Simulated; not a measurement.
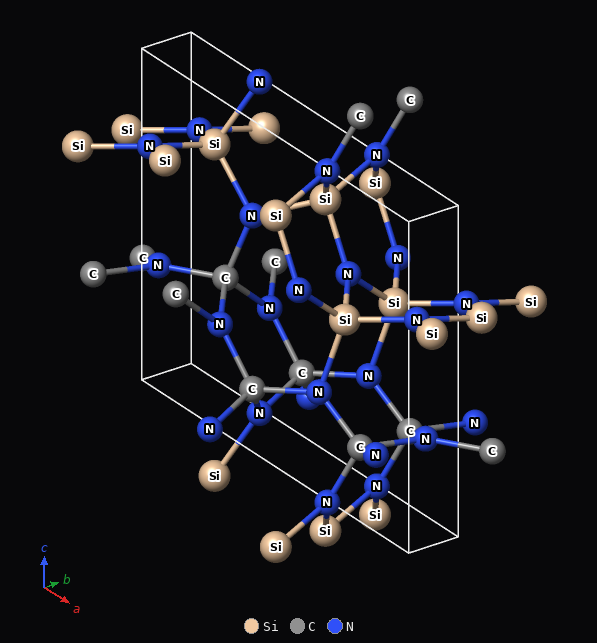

Crystal structure, ball-and-stick style, seen slightly off an axis. The outline marks the conventional unit cell. Atoms just outside the outline that bond to atoms inside are added.

Si₃C₃N₈, space group Pm (No. 6), a = 6.959 Å, b = 2.711 Å, c = 7.045 Å, α = 90.00°, β = 118.89°, γ = 90.00°. The structure comes from a structure type filled with these elements by a generator (whether the compound takes this form wasn't checked). Earlier steps of the study may have refined or changed the cell and positions. The program was used for an electronic-structure calculation on it.

This one geometry was computed with an electronic-structure code (DFT, plane waves, PAW) at four levels of theory: PBE, r2SCAN, PBE0 and HSE06. It was relaxed beforehand with r2SCAN.

> Which level gives the highest pressure at this volume, and what does that say about its equilibrium volume?

Highest: PBE (5.7 GPa), which points to the largest equilibrium volume. Lowest, with the smallest volume: PBE0 (-3.4 GPa) and HSE06 (-3.2 GPa). Levels within 0.5 GPa of each other can't be told apart.

> How does the band gap change with the level of theory?

PBE: a gap of 2.13 eV, indirect; r2SCAN: a gap of 2.51 eV, indirect; HSE06: a gap of 3.64 eV, indirect; PBE0: a gap of 4.41 eV, indirect.

> Collect the results in a table.

| level | cutoff (eV) | k-mesh of the run's cell | gap (eV) | pressure (GPa) |
| --- | --- | --- | --- | --- |
| PBE | 420 | 4×10×4 | 2.13 | 5.7 |
| r2SCAN | 500 | 4×10×4 | 2.51 | 0.0 |
| PBE0 | 420 | 4×6×4 | 4.41 | -3.4 |
| HSE06 | 420 | 4×6×4 | 3.64 | -3.2 |

Gaps are taken on the k-mesh, the band path or extra points of each run.

Wall time of the runs with 14 atoms in the input: r2SCAN single point, 23 s; PBE band structure, 36 s; HSE06 single point, 86 s; PBE0 single point, 4 min. They ran on one NVIDIA H100 GPU, with 2 threads of AMD EPYC 7R13 (Zen 3). Each time covers all that its run computed. The hosts were shared with other jobs. The program was a development build.
